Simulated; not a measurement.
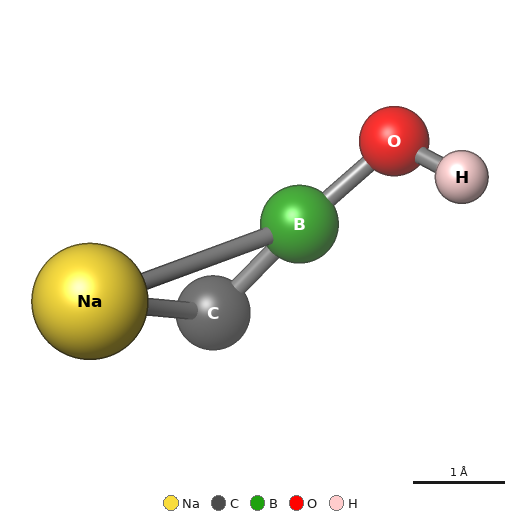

Distant atoms are faded towards the background colour. Charge −1, singlet. Computed geometry: PBE-D4/def2-SVPD optimisation. No frequency run is at hand to confirm it as a minimum. Masses are those of the most abundant isotopes; constants are for the rigid equilibrium geometry.

Question: What kind of rotor is it, and what are its rotational constants in GHz?

Answer: An asymmetric top (C1): A = 23.1, B = 2.92, C = 2.61 GHz. Ray's parameter κ is −0.97, close to the prolate limit.

Timing: the calculation behind this (5 atoms in its input) took 37 s on 2 threads of Intel Xeon Platinum 8488C. The host was shared with other jobs. The program was a development build.
